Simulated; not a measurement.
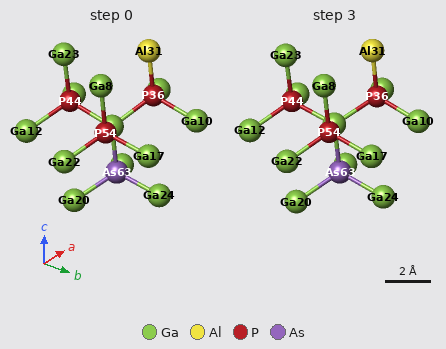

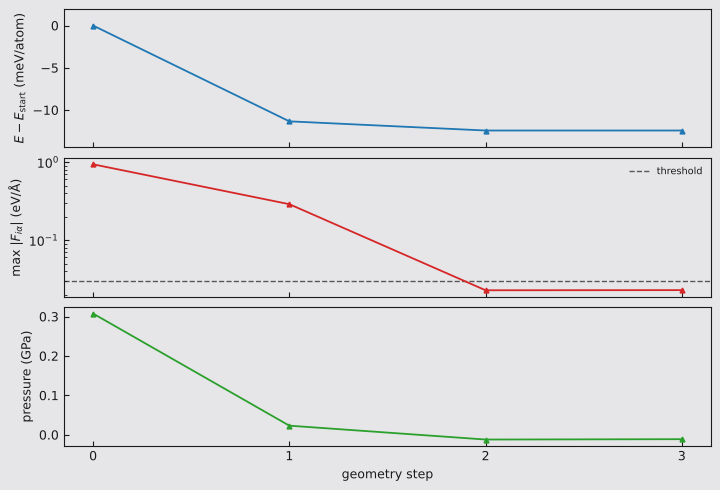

First and last geometry of a relaxation of crystalline Ga$_{28}$Al$_{4}$P$_{28}$As$_{4}$ (a generated structure, set up in P1), with the history of the run. A ball-and-stick model of the atoms within 4.2 Å of the atom that moves most (axes of the cell of the calculation), seen from a free direction.

Theory: DFT, PBEsol, PAW, plane waves. (plane-wave cutoff 420 eV; k-point mesh 1 × 1 × 1; mesh shifted by (0.25, 0.25, 0.25); no spin polarisation; cell relaxed at fixed shape; force threshold 0.03 eV/Å; at most 80 steps)

What do the curves and the structures tell?

Answer. It converged. The energy falls by 12.4 meV per atom in 3 geometry steps. The largest force component goes from 0.94 to 0.023 eV/Å. The pressure goes from 0.31 to −0.01 GPa. The atom that moves furthest relative to the cell is a Ga atom (0.12 Å roughly along [2 −3 2]). By element the largest moves are Ga 0.12 Å, P 0.07 Å, Al 0.05 Å, As 0.04 Å. The volume changes by +0.1 %, with a = b = c 10.934 → 10.939 Å (0.0 %). Near-neighbour distances that change, for instance: As–Ga 2.320 → 2.430 Å, Al–P 2.266 → 2.357 Å, Ga–P 2.436 → 2.354 Å, As–Ga 2.354 → 2.431 Å. Bond angles that change, for instance: P–Ga–As 112.6° → 107.8°, Ga–P–Al 112.7° → 108.3°, P–Ga–P 106.8° → 111.1°. The space group stays P1 (No. 1). The run took 9.2 s on 1 × NVIDIA GB300 Max-Q with 8 threads of Arm Neoverse-V2, peak memory 2.1 GiB.
